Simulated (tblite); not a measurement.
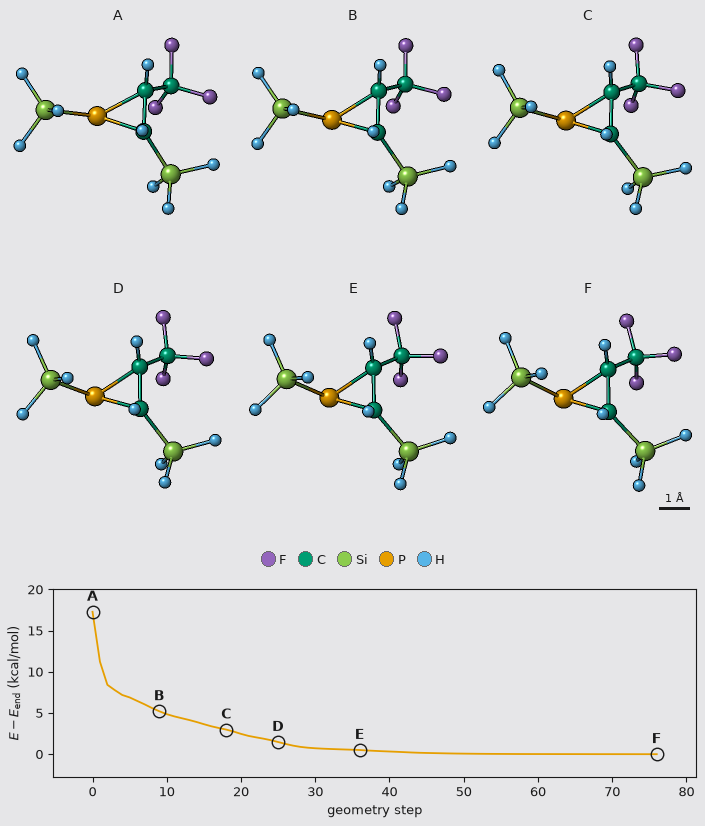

Frames of a relaxation of C3H8F3PSi2, marked on the history of the run. The picture is a ball-and-stick view, seen at a tilt.

Method: tblite, GFN2-xTB geometry optimisation, gas phase. 

### What happens along the run?

Over 76 geometry steps the energy falls by 17.3 kcal/mol. The largest move after the best rigid fit is that of an F atom, 0.62 Å. Largest moves by element: F 0.62 Å, H 0.57 Å, P 0.42 Å, C 0.33 Å, Si 0.27 Å. Some distances before and after: P–Si 2.179 → 2.254 Å, C–Si 1.837 → 1.904 Å, C–F 1.394 → 1.345 Å, C–C 1.530 → 1.491 Å. Bond angles that change, for instance: C–P–Si 122.9° → 98.1°, C–P–Si 112.2° → 101.0°, F–C–F 111.9° → 106.1°. The run took 0.6 s on 1 thread of Arm Neoverse V2, on a shared host. From step 0 to 9: an H atom moves most (0.16 Å), energy −12.1 kcal/mol. From step 9 to 18: an H atom moves most (0.21 Å), energy −2.22 kcal/mol. From step 18 to 25: an H atom moves most (0.24 Å), energy −1.51 kcal/mol. From step 25 to 36: an H atom moves most (0.21 Å), energy −0.97 kcal/mol. From step 36 to 76: an H atom moves most (0.17 Å), energy −0.51 kcal/mol.

```csv
step,"E − E(0), kcal/mol"
0,0.00
1,-6.06
2,-8.87
3,-9.51
4,-10.10
5,-10.40
6,-10.82
7,-11.23
8,-11.68
9,-12.08
10,-12.43
13,-13.14
17,-14.11
20,-14.83
24,-15.59
27,-16.25
31,-16.62
34,-16.72
38,-16.89
41,-17.00
45,-17.14
48,-17.20
52,-17.24
55,-17.26
59,-17.27
62,-17.28
66,-17.28
69,-17.29
73,-17.29
76,-17.29
```
